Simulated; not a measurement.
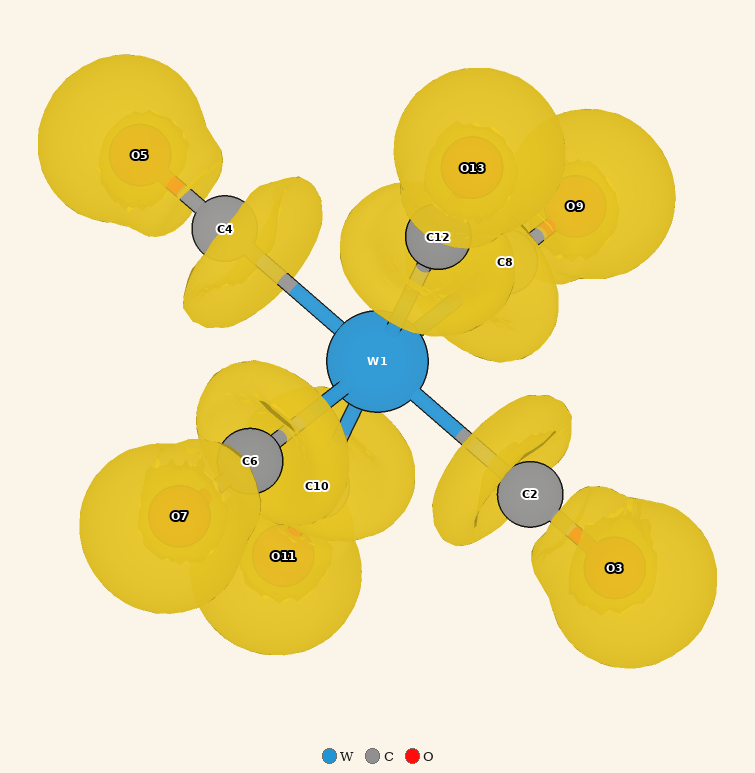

The picture shows: C₆O₆W (W(CO)6). Isosurface of the ELF at 0.75 (yellow), seen from one side. Core shells and regions of very low density are left out.

Geometry: r2SCAN-D4/def2-SVP; core potentials replace the inner electrons of W.

Level of theory: RKS PBE0-D4/def2-TZVP.

```xyz
13

W     0.0002   -0.0002   -0.0001
C    -0.0089   -0.0027    2.0743
O    -0.0149   -0.0041    3.2229
C     0.0091    0.0034   -2.0746
O     0.0142    0.0061   -3.2232
C     2.0747    0.0096    0.0078
O     3.2232    0.0149    0.0113
C    -2.0742   -0.0103   -0.0092
O    -3.2228   -0.0161   -0.0142
C    -0.0100    2.0743    0.0034
O    -0.0164    3.2229    0.0057
C     0.0102   -2.0746   -0.0020
O     0.0155   -3.2232   -0.0020
```

Describe the localisation domains.

Answer. The ELF exceeds this value in six lobes of the valence shell of C pointing towards W (polar bonds) and six regions on O in which the atom's valence shell and bonds are merged. Profiles from the grid: C–O (1.15 Å): the ELF peaks at about 0.85 between the atoms: a short, multiple covalent bond. C–W (2.07 Å): the ELF peaks at about 0.95 in the valence shell of C, 0.5 Å from its nucleus, and is about 0.20 at the midpoint.

Time and hardware: the PBE0-D4/def2-TZVP single point behind this (13 atoms in its input) took 13 s of wall time on 4 threads of Intel Xeon 6975P-C. Launch command: `dft run in.yaml --threads 4 --pin off --events-out ev --progress --plain --max-ram 9574MiB`. The host was shared with other jobs. The program was a development build.
